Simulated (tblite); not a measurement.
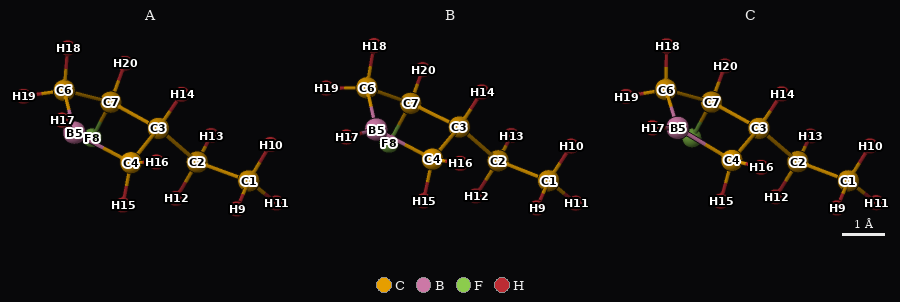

3 geometries from one relaxation of C6H12BF, in shuffled order. Style: ball-and-stick. Shown from a free direction.

Level of theory: GFN2-xTB geometry optimisation, gas phase in tblite 0.8.0. 

Q: Order the frames from highest to lowest energy.

A: A, C, B. They are steps 0, 12, 61, at +43.4 kJ/mol, +3.42 kJ/mol relative to the last. H17 moves most after the best rigid fit: 0.57 Å. Largest moves by element: H 0.57 Å, F 0.22 Å, B 0.11 Å, C 0.11 Å. Near-neighbour distances that change, for instance: C4–H16 1.126 → 1.090 Å, C1–H10 1.114 → 1.088 Å, C1–C2 1.545 → 1.523 Å, C7–H20 1.116 → 1.096 Å. Bond angles that change, for instance: C6–B5–H17 119.0° → 126.3°, C4–B5–H17 119.8° → 126.9°, B5–C4–H16 109.7° → 116.6°. After 61 geometry steps the energy has fallen by 43.4 kJ/mol. Cost: 0.28 s on 1 thread of Intel(R) Xeon(R) 6975P-C, on a shared host.
